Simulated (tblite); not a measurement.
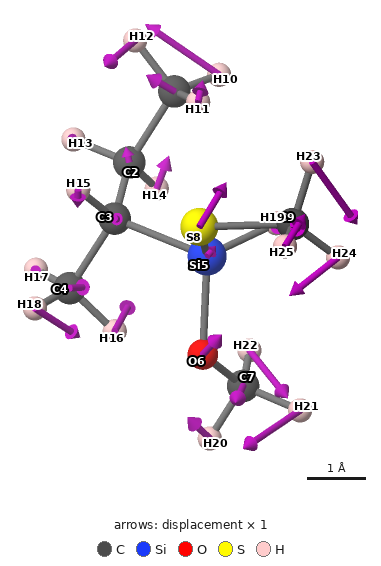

A relaxation of C6H16OSSi. The starting structure is drawn; purple arrows show the displacements, at their true length. The two geometries are superimposed by the best rigid fit.

The picture is a ball-and-stick view, seen from a free direction.

These are results of GFN2-xTB geometry optimisation, gas phase (tblite), not measurements. 

> Which element moves most?

Hydrogen: up to 1.70 Å, against 1.00 Å for sulfur.

> Describe the change and its energy.

The energy falls by 26.0 kcal/mol in 239 geometry steps. The largest move after the best rigid fit is that of an H atom, 1.70 Å. Largest moves by element: H 1.70 Å, S 1.00 Å, C 0.87 Å, O 0.66 Å, Si 0.28 Å. Near-neighbour distances that change, for instance: O–Si 1.707 → 1.625 Å, C–C 1.481 → 1.531 Å, C–H 1.135 → 1.085 Å, C–O 1.369 → 1.398 Å. Among the angles between lasting bonds that change: Si–O–C 114.3° → 130.4°, Si–S–C 111.9° → 101.3°, C–Si–O 106.7° → 115.1°. Among other motions, groups turn about C–O by about 75°, C–C by about 50°, S–Si by about 40°.

Time and hardware: the GFN2-xTB geometry optimisation behind this (25 atoms in its input) needed 2.9 s on one thread of Arm Neoverse V1, with a peak memory of 0.18 GiB. The host was shared with other jobs, which can slow a run.
